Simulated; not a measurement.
# SbC: what a guessed cell relaxes into, part 3 of 3

Where does this trial cell of SbC go when cell and atoms are let free?

DFT PBE, scalar-relativistic, plane waves, PAW.

### 4 Another rough relaxation

The end of the coarse run is made exact in the group found at a tolerance of 0.06 Å and reduced to its primitive cell.

Input file input.yaml:

```yaml
crystal:
  lattice:
    - [3.0917846605, 0.0, 0.0]
    - [0.0, 3.0917846605, 0.0]
    - [0.0, 0.0, 3.2539088344]
  atoms:
    - { symbol: Sb, position: [0.0, 0.0, 0.0] }
    - { symbol: C, position: [0.5, 0.5, 0.5] }
basis:
  ecutwfc: 420
kpoints:
  mp_grid: { grid: [6, 6, 6] }
hamiltonian:
  xc: pbe
scf:
  occupations: { method: gaussian, width: 0.1 }
  lower_state_search: "off"
output:
  forces: true
  stress: true
  eigenvalues: true
relax:
  adjacent_minimum: "off"
  f_tol: 0.04
  max_steps: 70
  cell: { stress_tol: 0.4 }
```

Launch:

```console
> dft run input.yaml --threads 1 --pin off --max-ram 2560MiB --backend cpu --events-out ev --progress --plain --runs-dir out
```

Standard output:

```text
Warning: RAYON_NUM_THREADS=1 ignored (pool sized by the plan → 1); use --threads N
Engine: dft, aarch64-unknown-linux-gnu
Pseudopotentials: kind: paw
Pseudopotential: Sb, paw, valence charge 15, recommended cutoff 420 eV (normal), Sb.paw
Pseudopotential: C, paw, valence charge 4, recommended cutoff 420 eV (normal), C.paw
Functional definition: PBE
  parameter kappa = 0.804
  parameter beta = 0.06672455060314922
  exchange = pbe_x(kappa = kappa, mu = beta*pi^2/3)
  correlation = pbe_c(beta = beta)
Crystal: 2 atoms, lattice volume = 31.105 Å³
Basis set: ecut = 420 eV, 611 PW (Γ), exchange–correlation on 48×48×48 points (8 copies of the dense FFT grid, shifted against one another)
Bands: 14, of which v1, the nominal top of the filled ones, is band 10 counted from 1 (9 counted from 0)
Symmetry: 16 space group operations
Space group: P4/mmm (ITA 123), of the structure as read, at distance tolerance 3.1e-5 Å
k-points: 40 of 216
Non-local potential: Sb, projectors of the file, l = 0: 2, l = 1: 2, l = 2: 2, l = 3: 2
Non-local potential: C, projectors of the file, l = 0: 2, l = 1: 2, l = 2: 1
PAW form: soft (Blöchl's): semilocal exchange-correlation on the pseudo side does not see the compensation charge
PAW one-centre angular grid: Sb, 590 points (default); XC on 64 Gauss nodes
PAW one-centre angular grid: C, 110 points (default); XC on 64 Gauss nodes
Initial density: superposition of atomic densities (neutral atoms: chi_scale 0, normalization atom), corrected by the library's trained network
Initial wavefunctions: pseudopotential atomic-orbital guess
Functional: x = pbe(κ = 0.804, μ = 0.2195149727645171), c = pbe(β = 0.06672455060314922)
SCF iter   1: F=—  HF=-6730.984626 eV  |F-HF|=—  |Δ(HF+E_count)|=         —  Δρ=6.67e-3  dr2=2.64e-2  ethr=1.77e-3  ⟨swp⟩=5.1  Hψ=3016  notcnv=0
preconditioner: auto → none  [metal: Δε(μ)=0.029 eV  Ē_g=10.591 eV  σ=0.100 eV  W_gap=0.16  n_scr=6 (ndim 8)  ℏωp=20.0 eV  f_vac=0.000  D(μ)=1.03/eV (n_scr^D=6)  sad-step TF]
SCF iter   2: F=—  HF=-6730.981849 eV  |F-HF|=—  |Δ(HF+E_count)|=   2.78e-3  Δρ=5.35e-3  dr2=1.69e-2  ethr=1.39e-4  ⟨swp⟩=1.0  Hψ=880  notcnv=0
SCF iter   3: F=—  HF=-6730.978558 eV  |F-HF|=—  |Δ(HF+E_count)|=   3.29e-3  Δρ=2.18e-3  dr2=2.84e-3  ethr=8.90e-5  ⟨swp⟩=1.0  Hψ=546  notcnv=0
SCF iter   4: F=—  HF=-6730.977846 eV  |F-HF|=—  |Δ(HF+E_count)|=   7.13e-4  Δρ=4.57e-4  dr2=2.26e-5  ethr=1.50e-5  ⟨swp⟩=2.1  Hψ=648  notcnv=0
SCF iter   5: F=—  HF=-6730.977887 eV  |F-HF|=—  |Δ(HF+E_count)|=   4.12e-5  Δρ=1.17e-4  dr2=3.33e-6  ethr=1.19e-7  ⟨swp⟩=2.0  Hψ=922  notcnv=0
SCF iter   6: F=—  HF=-6730.977886 eV  |F-HF|=—  |Δ(HF+E_count)|=   1.31e-6  Δρ=2.41e-5  dr2=1.63e-7  ethr=1.75e-8  ⟨swp⟩=2.2  Hψ=908  notcnv=0
SCF iter   7: F=-6730.977886 eV  HF=-6730.977886 eV  |F-HF|=6.55e-11  |Δ(HF+E_count)|=   4.89e-8  Δρ=1.86e-6  dr2=6.61e-10  ethr=5.26e-10  ⟨swp⟩=5.9  Hψ=2385  notcnv=0
SCF 1 converged in 7 iterations: F = -6730.977886 eV  dr2 = 6.61e-10
relax step   1: F+E_penalty+E_count = -6730.97788557 eV  Δ(F+E_penalty+E_count) = +0.000e0 eV  max|allowed force component| = 6.903e-30 eV/Å  Δτ_max = 0.0000 Å  P = -2.345 GPa  Ω = 31.105 Å³  (7 SCF iters, dr2 threshold 1.00e-7 eV, accepted)
Crystal: 2 atoms, lattice volume = 30.037 Å³
Basis set: ecut = 420 eV, 603 PW (Γ), exchange–correlation on 48×48×48 points (8 copies of the dense FFT grid, shifted against one another)
Initial density: handed on by an earlier stage of this run
Initial wavefunctions: those handed on with the density
iter 1 solved again at ethr=1.01e-4 eV; its pass at ethr=3.10e-3 eV (dr2=1.93e-2 eV) is discarded
SCF iter   1: F=—  HF=-6731.012243 eV  |F-HF|=—  |Δ(HF+E_count)|=         —  Δρ=6.99e-3  dr2=1.95e-2  ethr=1.01e-4  ⟨swp⟩=1.0  Hψ=3788  notcnv=0
preconditioner: auto → none  [insulator: Δε(μ)=0.102 eV  Ē_g=23.238 eV  σ=0.100 eV  W_gap=0.52  n_scr=6 (ndim 8)  ℏωp=29.5 eV  f_vac=0.000  D(μ)=1.35/eV (n_scr^D=10)  ε∞_Penn≈2.6]
SCF iter   2: F=—  HF=-6731.009204 eV  |F-HF|=—  |Δ(HF+E_count)|=   3.04e-3  Δρ=3.08e-3  dr2=3.94e-3  ethr=1.01e-4  ⟨swp⟩=1.0  Hψ=560  notcnv=0
SCF iter   3: F=—  HF=-6731.008492 eV  |F-HF|=—  |Δ(HF+E_count)|=   7.12e-4  Δρ=4.96e-4  dr2=8.75e-5  ethr=2.07e-5  ⟨swp⟩=1.3  Hψ=583  notcnv=0
SCF iter   4: F=—  HF=-6731.008483 eV  |F-HF|=—  |Δ(HF+E_count)|=   9.62e-6  Δρ=1.02e-4  dr2=1.76e-6  ethr=4.60e-7  ⟨swp⟩=2.0  Hψ=687  notcnv=0
iter 5 did not close the SCF: its close was put off for the readings that it lacked (scf_convergence_deferred on its scf_iter line)
SCF iter   5: F=-6731.008485 eV  HF=-6731.008485 eV  |F-HF|=1.21e-8  |Δ(HF+E_count)|=   2.06e-6  Δρ=1.42e-5  dr2=4.19e-8  ethr=9.25e-9  ⟨swp⟩=2.0  Hψ=743  notcnv=0
SCF iter   6: F=-6731.008485 eV  HF=-6731.008485 eV  |F-HF|=2.86e-9  |Δ(HF+E_count)|=   3.18e-9  Δρ=2.93e-6  dr2=3.37e-9  ethr=2.20e-10  ⟨swp⟩=2.2  Hψ=1910  notcnv=0
SCF 2 converged in 6 iterations: F = -6731.008485 eV  dr2 = 3.37e-9
relax step   2: F+E_penalty+E_count = -6731.00848478 eV  Δ(F+E_penalty+E_count) = -3.060e-2 eV  max|allowed force component| = 6.533e-31 eV/Å  Δτ_max = 0.0000 Å  P = +1.130 GPa  Ω = 30.037 Å³  energy of the carried Pulay correction = +1.345e-3 eV  (6 SCF iters, dr2 threshold 2.00e-7 eV, accepted)
Crystal: 2 atoms, lattice volume = 30.365 Å³
iter 1 solved again at ethr=3.37e-6 eV; its pass at ethr=3.10e-3 eV (dr2=6.40e-4 eV) is discarded
SCF iter   1: F=—  HF=-6731.009321 eV  |F-HF|=—  |Δ(HF+E_count)|=         —  Δρ=1.19e-3  dr2=6.70e-4  ethr=3.37e-6  ⟨swp⟩=2.2  Hψ=3545  notcnv=0
preconditioner: auto → none  [insulator: Δε(μ)=0.112 eV  Ē_g=10.764 eV  σ=0.100 eV  W_gap=0.54  n_scr=6 (ndim 8)  ℏωp=20.2 eV  f_vac=0.000  D(μ)=1.19/eV (n_scr^D=6)  ε∞_Penn≈4.5]
SCF iter   2: F=—  HF=-6731.009190 eV  |F-HF|=—  |Δ(HF+E_count)|=   1.31e-4  Δρ=5.02e-4  dr2=1.24e-4  ethr=3.37e-6  ⟨swp⟩=1.1  Hψ=562  notcnv=0
SCF iter   3: F=—  HF=-6731.009158 eV  |F-HF|=—  |Δ(HF+E_count)|=   3.20e-5  Δρ=3.84e-5  dr2=1.56e-7  ethr=6.55e-7  ⟨swp⟩=1.7  Hψ=618  notcnv=0
iter 4 did not close the SCF: its close was put off for the readings that it lacked (scf_convergence_deferred on its scf_iter line)
SCF iter   4: F=-6731.009158 eV  HF=-6731.009158 eV  |F-HF|=8.92e-9  |Δ(HF+E_count)|=   3.57e-7  Δρ=9.01e-6  dr2=1.42e-8  ethr=8.22e-10  ⟨swp⟩=2.7  Hψ=905  notcnv=0
iter 5 did not close the SCF: its close was put off for the readings that it lacked (scf_convergence_deferred on its scf_iter line)
SCF iter   5: F=-6731.009158 eV  HF=-6731.009158 eV  |F-HF|=1.41e-10  |Δ(HF+E_count)|=   1.33e-8  Δρ=1.45e-6  dr2=3.22e-10  ethr=7.48e-11  ⟨swp⟩=2.0  Hψ=734  notcnv=0
SCF iter   6: F=-6731.009158 eV  HF=-6731.009158 eV  |F-HF|=1.36e-11  |Δ(HF+E_count)|=  2.89e-10  Δρ=2.12e-7  dr2=1.15e-11  ethr=1.69e-12  ⟨swp⟩=1.0  Hψ=1649  notcnv=0
SCF 3 converged in 6 iterations: F = -6731.009158 eV  dr2 = 1.15e-11
relax step   3: F+E_penalty+E_count = -6731.00915828 eV  Δ(F+E_penalty+E_count) = -6.735e-4 eV  max|allowed force component| = 1.183e-30 eV/Å  Δτ_max = 0.0000 Å  P = -0.120 GPa  Ω = 30.365 Å³  energy of the carried Pulay correction = +9.457e-4 eV  (6 SCF iters, dr2 threshold 2.00e-7 eV, accepted)
Initial wavefunctions: pseudopotential atomic-orbital guess (no wavefunctions were taken with the density)
iter 1 solved again at ethr=3.41e-8 eV; its pass at ethr=3.10e-3 eV (dr2=6.48e-6 eV) is discarded
SCF iter   1: F=—  HF=-6731.008713 eV  |F-HF|=—  |Δ(HF+E_count)|=         —  Δρ=9.92e-5  dr2=3.11e-7  ethr=3.41e-8  ⟨swp⟩=3.0  Hψ=4382  notcnv=0
preconditioner: auto → none  [insulator: Δε(μ)=0.111 eV  Ē_g=10.764 eV  σ=0.100 eV  W_gap=0.54  n_scr=6 (ndim 8)  ℏωp=20.2 eV  f_vac=0.000  D(μ)=1.19/eV (n_scr^D=6)  ε∞_Penn≈4.5]
SCF iter   2: F=—  HF=-6731.008709 eV  |F-HF|=—  |Δ(HF+E_count)|=   3.58e-6  Δρ=5.04e-5  dr2=7.47e-8  ethr=1.64e-9  ⟨swp⟩=2.0  Hψ=730  notcnv=0
iter 3 did not close the SCF: its close was put off for the readings that it lacked (scf_convergence_deferred on its scf_iter line)
SCF iter   3: F=-6731.008710 eV  HF=-6731.008710 eV  |F-HF|=6.44e-10  |Δ(HF+E_count)|=   6.98e-7  Δρ=2.15e-6  dr2=4.13e-10  ethr=3.93e-10  ⟨swp⟩=2.0  Hψ=743  notcnv=0
iter 4 did not close the SCF: its close was put off for the readings that it lacked (scf_convergence_deferred on its scf_iter line)
SCF iter   4: F=-6731.008710 eV  HF=-6731.008710 eV  |F-HF|=9.09e-12  |Δ(HF+E_count)|=  7.89e-10  Δρ=3.80e-7  dr2=1.92e-11  ethr=2.17e-12  ⟨swp⟩=2.0  Hψ=944  notcnv=0
iter 5 did not close the SCF: its close was put off for the readings that it lacked (scf_convergence_deferred on its scf_iter line)
SCF iter   5: F=-6731.008710 eV  HF=-6731.008710 eV  |F-HF|=2.73e-12  |Δ(HF+E_count)|=  1.27e-11  Δρ=1.02e-7  dr2=1.12e-12  ethr=1.00e-12  ⟨swp⟩=1.0  Hψ=560  notcnv=0
iter 6 did not close the SCF: its close was put off for the readings that it lacked (scf_convergence_deferred on its scf_iter line)
SCF iter   6: F=-6731.008710 eV  HF=-6731.008710 eV  |F-HF|=1.82e-12  |Δ(HF+E_count)|=  1.82e-12  Δρ=7.57e-9  dr2=1.13e-14  ethr=1.00e-12  ⟨swp⟩=1.0  Hψ=560  notcnv=0
SCF iter   7: F=-6731.008710 eV  HF=-6731.008710 eV  |F-HF|=9.09e-13  |Δ(HF+E_count)|=    0.00e0  Δρ=1.40e-9  dr2=3.44e-16  ethr=1.00e-12  ⟨swp⟩=1.1  Hψ=1284  notcnv=0
SCF 4 converged in 7 iterations: F = -6731.008710 eV  dr2 = 3.44e-16
relax step   4: F+E_penalty+E_count = -6731.00870980 eV  Δ(F+E_penalty+E_count) = +4.485e-4 eV  max|allowed force component| = 2.860e-30 eV/Å  Δτ_max = 0.0000 Å  P = -0.143 GPa  Ω = 30.365 Å³  stress off target by 3.58e-1 GPa  SCF on the basis re-selected at this cell (its energy is not comparable with the rows above)  (7 SCF iters)
basis re-selected at this cell: Δ(F+E_penalty+E_count) = +4.485e-4 eV, ΔP = -0.024 GPa vs the last step (what re-selecting the basis moved, of the pressure what is left beyond the Pulay correction that the steps carried, after the strain that the cell walked since its last selection, with what the two solves' SCF thresholds leave and, on support functions, any second-order correction that the steps lacked; it is no measure of the basis error at this ecutwfc). This SCF's stress stands 3.58e-1 GPa from its target on what of the cell is left free (relax.cell.stress_tol is 4.00e-1 GPa) and its largest allowed force component is 2.86e-30 eV/Å (relax.f_tol is 4.00e-2 eV/Å): within both
SCF converged after 7 iterations
Free energy (F): -6731.008710 eV
Harris-Foulkes:  -6731.008710 eV  (|F-HF|=9.09e-13)
Internal energy: -6731.002767 eV  (E = F + TS)
E sigma→0 (E₀):  -6731.005738 eV
Entropy (-TS):   -0.005943 eV (-2.971 meV/atom)
Fermi energy:    12.914802 eV
--- Per-component energies (eV) ---
  E_band       = -100.940825
  E_kinetic    = 286.688826
  E_local      = -1374.162987  (includes V_loc(G=0)·N_el)
  E_nonlocal   = 389.904704
  E_hartree    = 624.174341
  E_xc         = -185.159595
  E_vxc        = -154.016274  (∫ρ·V_xc dr)
  E_paw        = -4672.338183  (= ΣΔE_a)
  E_vpaw       = -497.703778  (= ΣTr[D̂ρ^β])
  E_aug_tail   = 0.000001  (compensation charges beyond the density's cutoff)
  E_ewald      = -1800.109875
  E_smearing   = -0.005943  (= −TS)
  E_closure    = 0.000000  (closes the sum)
  Σ components = -6731.008710   (vs F -6731.008710, Δ=0.00e0)
--- Forces (eV/Å), atoms counted from 1 ---
  atom   1  Sb    -0.00000000     0.00000000     0.00000000
  atom   2  C     -0.00000000    -0.00000000     0.00000000
  max |Σ_I F_I| component: 6.90e-30 eV/Å
--- Stress (GPa, compression-positive) ---
       -0.035859      -0.000000       0.000000
       -0.000000      -0.035859       0.000000
        0.000000       0.000000      -0.358488
  P = ⅓ Tr σ = -0.1434 GPa (-1.434 kbar)
--- Band table (eV; the first three rows and the last of 40) ---
  k-point 0: bands = ["-16.6693", "-16.6582", "-16.4726", "-16.4726", "-16.4716", "-2.0624", "8.8669", "11.3300", "11.3300", "11.4968", "18.5808", "18.6957", "20.5538", "20.5538"]
  k-point 1: bands = ["-16.6564", "-16.6304", "-16.4846", "-16.4846", "-16.4706", "-1.6406", "7.3021", "11.6959", "11.6959", "11.7431", "18.2458", "18.9410", "19.8687", "19.8687"]
  k-point 2: bands = ["-16.6528", "-16.5525", "-16.5086", "-16.5086", "-16.4686", "-0.3811", "4.3925", "12.5347", "12.6537", "12.6537", "16.3399", "18.2078", "18.2078", "20.0263"]
  k-point 39: bands = ["-16.5693", "-16.5693", "-16.5635", "-16.4285", "-16.4271", "4.8644", "7.8176", "10.3137", "10.3482", "10.3482", "10.4459", "10.5568", "10.5568", "27.5631"]
--- Relaxed structure (3 steps of the walk, 3 accepted, 1 SCFs on fresh bases) ---
  F+E_penalty+E_count = -6731.00870980 eV   max|allowed force component| = 2.860e-30 eV/Å   (the final SCF, on the basis selected at the relaxed cell)
  cell:  # Å, volume = 30.3649 Å³
    - [3.1286533166838395, 4.165474231368404e-33, -2.840096066842094e-33]
    - [4.165474231368404e-33, 3.1286533166838395, -1.7040576401052562e-33]
    - [-2.5904861013686015e-33, -1.793413454793647e-33, 3.1021107423194265]
  atoms:
    - { symbol: Sb, position: [1.703292845379536e-36, 4.980914934988443e-34, 9.768364408431767e-35] }
    - { symbol: C, position: [0.49999999999999994, 0.49999999999999994, 0.49999999999999994] }
```

Wall time 9.4 s (1 thread of Arm Neoverse N1, shared host); peak memory 0.29 GiB.

Relaxation path:

| step | energy from step 1 (eV/cell) | largest force component (eV/Å) | pressure (GPa) | volume (Å³) |
| --- | --- | --- | --- | --- |
| 1 | 0.0000 | 0.0000 | -2.34 | 31.10 |
| 2 | -0.0306 | 0.0000 | 1.13 | 30.04 |
| 3 | -0.0313 | 0.0000 | -0.12 | 30.36 |
| 4 | -0.0308 | 0.0000 | -0.14 | 30.36 |

Step 1 is the start. Step 4 repeats the geometry before it on a plane-wave basis chosen anew for that cell, so its energy need not be comparable with the rows above.

|  | before | after | change |
| --- | --- | --- | --- |
| a (Å) | 3.092 | 3.129 | +1.2 % |
| b (Å) | 3.092 | 3.129 | +1.2 % |
| c (Å) | 3.254 | 3.102 | -4.7 % |
| volume (Å³/atom) | 15.55 | 15.18 | -2.4 % |
| shortest distance (Å) | 2.725 | 2.702 | -0.9 % |
| space group (0.01 Å) | P4/mmm | P4/mmm | same |

The run keeps the 16 symmetry operations of the start, so it could not have lowered the symmetry.

### 5 Final relaxation

The end of the coarse run is made exact in the group found at a tolerance of 0.06 Å and reduced to its primitive cell.

Input file input.yaml:

```yaml
crystal:
  lattice:
    - [3.1198057919, 0.0, 0.0]
    - [0.0, 3.1198057919, 0.0]
    - [0.0, 0.0, 3.1198057919]
  atoms:
    - { symbol: Sb, position: [0.0, 0.0, 0.0] }
    - { symbol: C, position: [0.5, 0.5, 0.5] }
basis:
  ecutwfc: 420
kpoints:
  mp_grid: { grid: [18, 18, 18] }
hamiltonian:
  xc: pbe
scf:
  occupations: { method: gaussian, width: 0.1 }
output:
  forces: true
  stress: true
  eigenvalues: true
  write_density: true
  write_potential: true
  elf: true
  volumetric_format: npy
relax:
  adjacent_minimum: "off"
  f_tol: 0.01
  max_steps: 80
  cell: { stress_tol: 0.05 }
```

Launch:

```console
> dft run input.yaml --threads 1 --pin off --max-ram 2560MiB --backend cpu --events-out ev --progress --plain --runs-dir out
```

Standard output, shortened:

```text
Warning: RAYON_NUM_THREADS=1 ignored (pool sized by the plan → 1); use --threads N
[...]
Pseudopotentials: kind: paw
Pseudopotential: Sb, paw, valence charge 15, recommended cutoff 420 eV (normal), Sb.paw
Pseudopotential: C, paw, valence charge 4, recommended cutoff 420 eV (normal), C.paw
Functional definition: PBE
[...]
Crystal: 2 atoms, lattice volume = 30.366 Å³
[...]
--- Relaxed structure (3 steps of the walk, 2 accepted, 1 SCFs on fresh bases) ---
  F+E_penalty+E_count = -6730.97374780 eV   max|allowed force component| = 2.958e-31 eV/Å   (the final SCF, on the basis selected at the relaxed cell)
  cell:  # Å, volume = 30.2164 Å³
    - [3.1146848554650832, 0.0, -5.135813185032629e-34]
    - [0.0, 3.1146848554650832, 0.0]
    - [-5.135813185032629e-34, 0.0, 3.1146848554650832]
  atoms:
    - { symbol: Sb, position: [-2.924232303434071e-48, -2.924232303434071e-49, -2.924232303434071e-49] }
    - { symbol: C, position: [0.5, 0.5, 0.5] }
```

Wall time 44 s (1 thread of Arm Neoverse N1, shared host); peak memory 0.38 GiB.

Step by step:

| step | energy from step 1 (eV/cell) | largest force component (eV/Å) | pressure (GPa) | volume (Å³) |
| --- | --- | --- | --- | --- |
| 1 | 0.0000 | 0.0000 | -0.50 | 30.37 |
| 2 | -0.0003 | 0.0000 | 0.62 | 30.03 |
| 3 | -0.0004 | 0.0000 | -0.01 | 30.22 |
| 4 | -0.0002 | 0.0000 | -0.01 | 30.22 |

Step 1 is the start. Step 4 repeats the geometry before it on a plane-wave basis chosen anew for that cell, so its energy need not be comparable with the rows above. Step 2 was tried and not accepted.

|  | before | after | change |
| --- | --- | --- | --- |
| a (Å) | 3.120 | 3.115 | -0.2 % |
| b (Å) | 3.120 | 3.115 | -0.2 % |
| c (Å) | 3.120 | 3.115 | -0.2 % |
| volume (Å³/atom) | 15.18 | 15.11 | -0.5 % |
| shortest distance (Å) | 2.702 | 2.697 | -0.2 % |
| space group (0.01 Å) | Pm-3m | Pm-3m | same |

Forces and stress were held to the start's 48 operations: a distortion of lower symmetry was not tested.

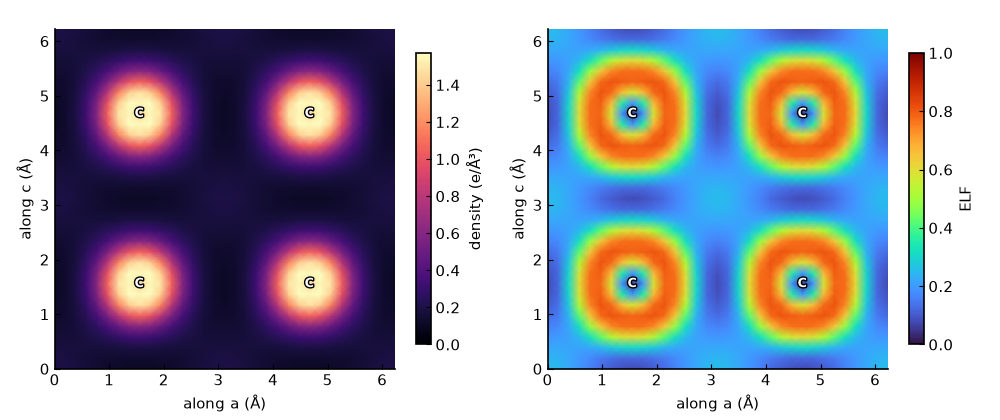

Density (left) and ELF (right) in a lattice plane of the grid's cell (edges 3.11 and 3.11 Å, at 0.500 of the third edge), which holds C. Only atoms in the plane are labelled. Both are smooth fields of the valence electrons: close to the nuclei they are not physical.

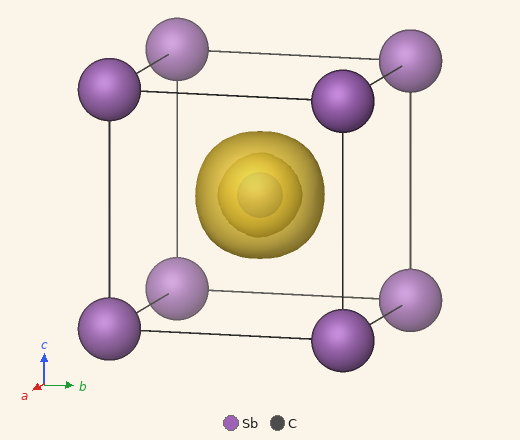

Surface of ELF = 0.76, drawn in one cell.

Maxima of ELF outside the ion cores: 0.82 in the shell around C, 0.7 Å from C.

### 6 Variant: ecutwfc 700 eV, occupations.method fermi_dirac

Input file input.yaml:

```yaml
crystal:
  lattice:
    - [3.1146848555, 0.0, 0.0]
    - [0.0, 3.1146848555, 0.0]
    - [0.0, 0.0, 3.1146848555]
  atoms:
    - { symbol: Sb, position: [0.0, 0.0, 0.0] }
    - { symbol: C, position: [0.5, 0.5, 0.5] }
basis:
  ecutwfc: "700 eV"
kpoints:
  mp_grid: { grid: [18, 18, 18] }
hamiltonian:
  xc: pbe
scf:
  occupations: { method: fermi_dirac, width: 0.1 }
output:
  forces: true
  eigenvalues: true
  stress: true
```

Launch:

```console
> dft run input.yaml --threads 1 --pin off --max-ram 2560MiB --backend cpu --events-out ev --progress --plain --runs-dir out
```

Standard output, shortened:

```text
Warning: RAYON_NUM_THREADS=1 ignored (pool sized by the plan → 1); use --threads N
[...]
Pseudopotentials: kind: paw
Pseudopotential: Sb, paw, valence charge 15, recommended cutoff 420 eV (normal), Sb.paw
Pseudopotential: C, paw, valence charge 4, recommended cutoff 420 eV (normal), C.paw
Functional definition: PBE
[...]
Crystal: 2 atoms, lattice volume = 30.216 Å³
[...]
  atom   2  C      0.00000000     0.00000000    -0.00000000
[...]
--- Stress (GPa, compression-positive) ---
        0.133210       0.000000       0.000000
        0.000000       0.133210       0.000000
        0.000000       0.000000       0.133210
  P = ⅓ Tr σ = 0.1332 GPa (1.332 kbar)
--- Band table (eV; the first three rows and the last of 220) ---
  k-point 0: bands = ["-16.5873", "-16.5873", "-16.3936", "-16.3936", "-16.3936", "-2.0266", "8.9788", "11.4528", "11.4528", "11.4528", "18.7205", "18.7205", "20.7093", "20.7093"]
[...]
```

It took 17 s on 1 thread of Arm Neoverse N1, shared host; peak memory 0.43 GiB.

| run | ending | energy change | pressure (GPa) | gap (eV) | force (eV/Å) | cycles | time |
| --- | --- | --- | --- | --- | --- | --- | --- |
| step 5 | converged | 0 | 0.0 | 0.00 | 0.00 | - | 44 s |
| variant | converged | -1.8 meV/atom (σ→0) | 0.1 | 0.00 | 0.00 | 6 | 17 s |

Changing the cutoff and smearing moves the energy by -1.8 meV/atom (σ→0 values). More than one kind of setting changed, and this run alone doesn't tell their shares apart.

### 7 Summary of results

What follows sums up all 3 parts. Changes of volume or cell count from the first structure of part 1.

| quantity | value |
| --- | --- |
| symmetry at the end (tolerance 0.05 Å) | space group Pm-3m (No. 221) |
| conventional cell | a = 3.115 Å, b = 3.115 Å, c = 3.115 Å, α = 90.00°, β = 90.00°, γ = 90.00° |
| volume | 15.11 Å³/atom |
| energy over the elements | +2.23 eV/atom |
| gap on the mesh | none (metal) |

**Reading.** The symmetry goes from space group P4/mmm (No. 123) to space group Pm-3m (No. 221), and the volume per atom shrinks by 31.6 % from the first guess. With a positive formation energy it can't be a ground state. No finished test with a distortion of lower symmetry is shown, so the end may be a saddle point. Spin-orbit coupling is left out for Sb.
